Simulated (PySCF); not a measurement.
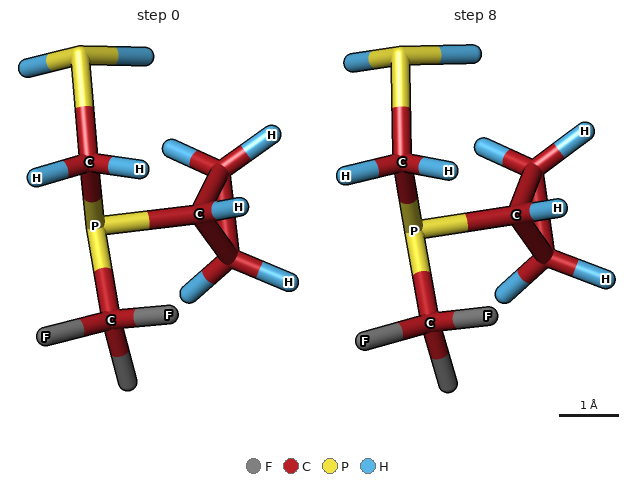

The structure of C$_{5}$H$_{9}$F$_{3}$P$_{2}$ before (left) and after (right) a relaxation, at one scale.

A stick model, seen from a free direction.

The start comes from GFN2-xTB. Its atoms were then displaced at random by about 0.01 Å.

All numbers below come from PBE0-D3(BJ)/def2-SVP geometry optimisation, gas phase in PySCF 2.14.0, density-fitted response routines. 

**Summarise the run.**

An H atom moves most after the best rigid fit: 0.23 Å. By element the largest moves are H 0.23 Å, F 0.10 Å, P 0.09 Å, C 0.08 Å. Near-neighbour distances that change, for instance: H–P 1.391 → 1.431 Å, C–H 1.066 → 1.093 Å, C–F 1.355 → 1.335 Å, C–H 1.084 → 1.102 Å. Among the angles between lasting bonds that change: C–P–H 94.2° → 97.3°, C–P–C 94.0° → 97.0°, P–C–P 112.4° → 115.4°. Over 8 geometry steps the energy falls by 0.123 eV.

Run time: the PBE0-D3(BJ)/def2-SVP geometry optimisation behind this (19 atoms in its input) took 2.2 min on one thread of Intel Xeon 6975P-C, with a peak memory of 0.89 GiB. The host was shared, so the time is rough.
